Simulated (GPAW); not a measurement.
# What passes: Pb chain with an N atom on top of one atom

The transmission of a Pb chain with an N atom on top of one atom, at zero bias (PBE in GPAW, DZP basis). The grey steps count the channels that the perfect lead has open at each energy, the most that could pass. The atoms stand where they were built, without relaxation. Spin–orbit coupling is left out, which changes the bands of Pb strongly. Both spins are treated alike.

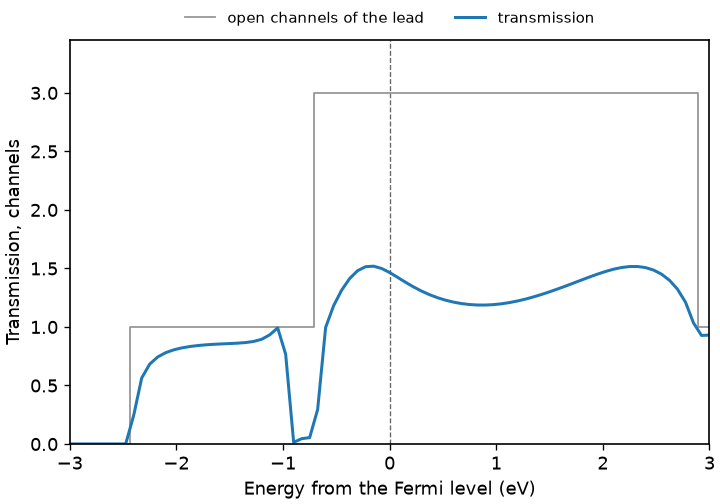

At the Fermi level the lead offers three channels for each spin, of which 1.46 get through. That makes a conductance of 1.46 G₀ (G₀ = 2e²/h). Within this window the smallest share passes near −0.9 eV: 0.014 of one channel. The leads are straight, evenly spaced chains, which a free chain of such atoms needn't be.

Unless a measurement is named, the values are calculated.

Run time: 55 s on 2 threads of Arm Neoverse V2, shared host (GPAW, transmission, PBE, LCAO, Pb11N, 12 atoms, k-mesh 1×1×3, basis dzp, transverse mesh 1×1).
